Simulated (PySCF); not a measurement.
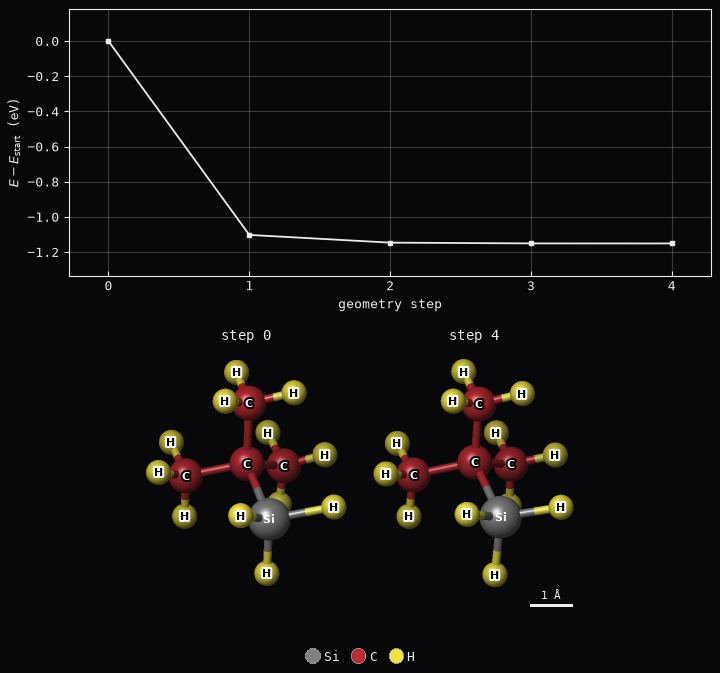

First and last geometry of a relaxation of C4H12Si, with the history of the run. A ball-and-stick model, seen from a free direction.

The start comes from GFN2-xTB. Its atoms were then displaced at random by about 0.03 Å.

The calculation used PySCF 2.14.0, density-fitted response routines, PBE0-D3(BJ)/def2-SVP geometry optimisation, gas phase. 

**What do the curves and the structures tell?**

It converged. The Si atom moves most after the best rigid fit: 0.098 Å. Largest moves by element: Si 0.098 Å, C 0.093 Å, H 0.091 Å. Among the contacts that change: C–H 0.975 → 1.102 Å, H–Si 1.396 → 1.498 Å, C–H 1.007 → 1.102 Å, H–Si 1.589 → 1.497 Å. Bond angles that change, for instance: H–C–H 115.8° → 107.8°, H–C–H 115.2° → 107.8°, H–C–H 113.9° → 107.4°. The energy falls by 1.150 eV in 4 geometry steps.

The PBE0-D3(BJ)/def2-SVP geometry optimisation behind this (17 atoms in its input) took 37 s (wall time) on one thread of Arm Neoverse V1, with a peak memory of 0.57 GiB. The host was shared with other jobs.
